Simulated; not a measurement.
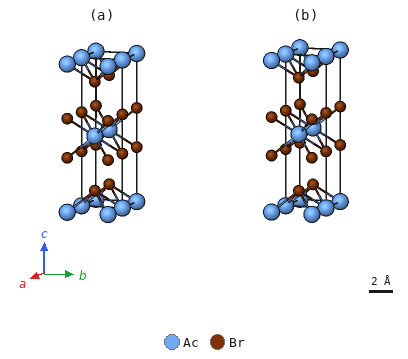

The structure of a crystal of AcBr2 (built on the MoSi2 type) (coarse preliminary run) before (left) and after (right) a relaxation, at one scale.

Style: ball-and-stick. Shown: the conventional cell (2 times the calculation's cell), repeated 2 × 1 × 1 with one cell outlined, slightly off an axis. Lengths and directions refer to the drawn axes.

Case: volume 35.048 Å^3/atom.

These are results of an electronic-structure code, DFT PBE, scalar-relativistic, plane waves, PAW, not measurements. Set-up: plane-wave cutoff 600 eV; k-point mesh 6 × 6 × 6; occupations gaussian; smearing width 0.05 eV; no spin polarisation; cell relaxed at fixed volume; force threshold 0.04 eV/Å; at most 40 steps.

**What changed between the two?**

The largest moves relative to the cell, 0.075 Å, are those of Br atoms. Ac stays in place. The drawn cell changes at constant volume: a = b 3.928 → 3.883 Å (−1.2 %), c 13.629 → 13.949 Å (+2.3 %). Near-neighbour distances that change, for instance: Ac–Br 3.311 → 3.266 Å. The space group stays I4/mmm (No. 139). The energy falls by 7.4 meV per atom in 2 accepted moves (3 points after the start). The largest force component goes from 0.22 to 0.027 eV/Å. The pressure goes from −1.28 to 0.05 GPa. The SCF was repeated once at an unchanged geometry on a basis and grid sized afresh for the cell, which shifted the energy by less than 0.05 meV per atom at most.

Limits of the set-up: an odd number of electrons was run without spin polarisation, which fails if the electron would localise.

The PBE fixed-volume relaxation behind this (3 atoms in its input) took 14 s on 2 threads of Arm Neoverse V2, with a peak memory of 0.62 GiB. Command: `dft run input.yaml --threads 2 --pin off --max-ram 3072MiB --backend cpu --events-out ev --progress --plain --runs-dir out`. The host was shared, and the program was a development build.
